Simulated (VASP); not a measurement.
# Density of states by layer: Ag(100)

A slab of 7 layers with Ag(100) faces, relaxed. Computed with PBE in VASP (a plane-wave cutoff of 320 eV and 10 × 10 × 1 k-points). The map gives each layer's density of states an atom. Energies come in steps of 0.2 eV.

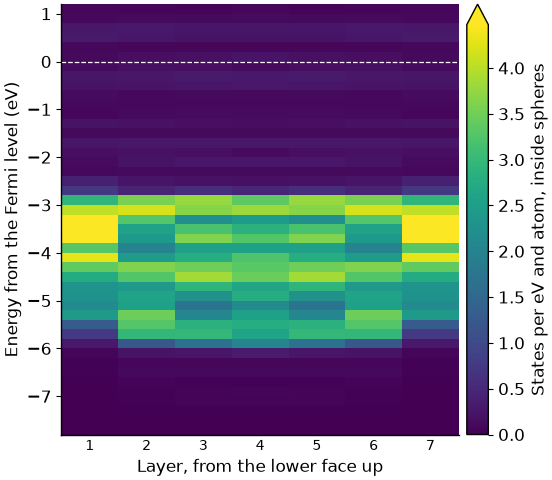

The filled d band is narrower in the outermost layers, with a standard deviation of 0.8 eV against 0.9 eV in the middle. The centre of the filled d band lies 0.3 eV higher in the outermost layers. The run leaves out spin–orbit coupling, which splits some of these bands by up to a few tenths of an eV.

Run time: 14 s on 4 MPI ranks of Intel Xeon 6975P-C (Granite Rapids), shared host (VASP, SCF, PBE, Ag, 7 atoms, k-mesh 10×10×1, cutoff 320 eV).
